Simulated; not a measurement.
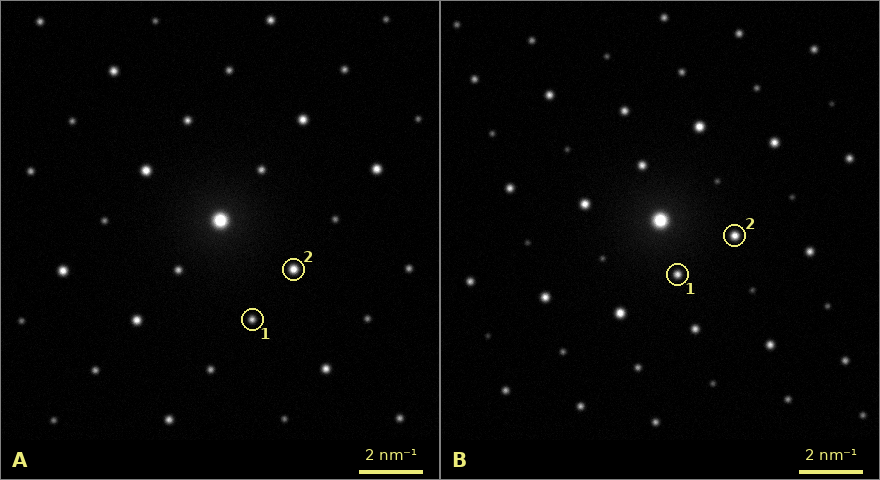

Kinematic electron diffraction patterns (120 kV, B = 0.5 Å², same scale) along [1-10] of the run's own cell, for the start and the end of one relaxation of Be3I2 with DFT PBE, scalar-relativistic, plane waves, PAW. k mesh 6×6×6. The start is a generated model structure, and the relaxation ends in the nearest stationary point of its symmetry, not necessarily the ground state. Spot 1 is -2 -2 -2 and spot 2 is -1 -1 -2 in both.

Start structure:

```
Be I
1.0
     3.26470    1.88488    5.94225
    -3.26470    1.88488    5.94225
     0.00000   -3.76976    5.94225
Be I
6 4
Direct
  0.05625 0.44375 0.75000
  0.75000 0.05625 0.44375
  0.44375 0.75000 0.05625
  0.94375 0.55625 0.25000
  0.25000 0.94375 0.55625
  0.55625 0.25000 0.94375
  0.85218 0.85218 0.85218
  0.64782 0.64782 0.64782
  0.14782 0.14782 0.14782
  0.35218 0.35218 0.35218
```

Which pattern belongs to the start structure, and which to the relaxed one?

Answer. A is the start: its cell gives d(1) = 2.971 Å, d(2) = 3.500 Å and an angle of 38.2°. B is the relaxed structure, with d(1) = 5.422 Å (+82.5 %), d(2) = 4.055 Å (+15.9 %) and 60.1°.

Name reflections whose intensity changes strongly on relaxation.

Answer. 3 3 4 goes from 46 to 1.2 % of the strongest spot; 1 1 0 goes from 21 to 1.3 % of the strongest spot; 3 3 2 goes from 13 to 100 % of the strongest spot.

Summarise the relaxation behind the change.

Answer. The volume changed by +24.9 % to 27.41 Å³ an atom; with the mean shift removed, the atoms moved by up to 0.88 Å relative to the cell; the space group stayed R-3c (No. 167); the free energy fell by 640 meV an atom. Relaxed cell: a = 11.284 Å, b = 11.284 Å, c = 11.284 Å, α = 27.70°, β = 27.70°, γ = 27.70°.

Timing: the PBE cell relaxation behind this (10 atoms in its input) needed 8.3 min of wall time on one thread of Intel Xeon 6975P-C (Granite Rapids), with a peak memory of 0.99 GiB. Command: `dft run input.yaml --threads 1 --pin off --max-ram 2560MiB --backend cpu --events-out ev --progress --plain --runs-dir out`. The host was shared, so the time is rough. The program was a development build.
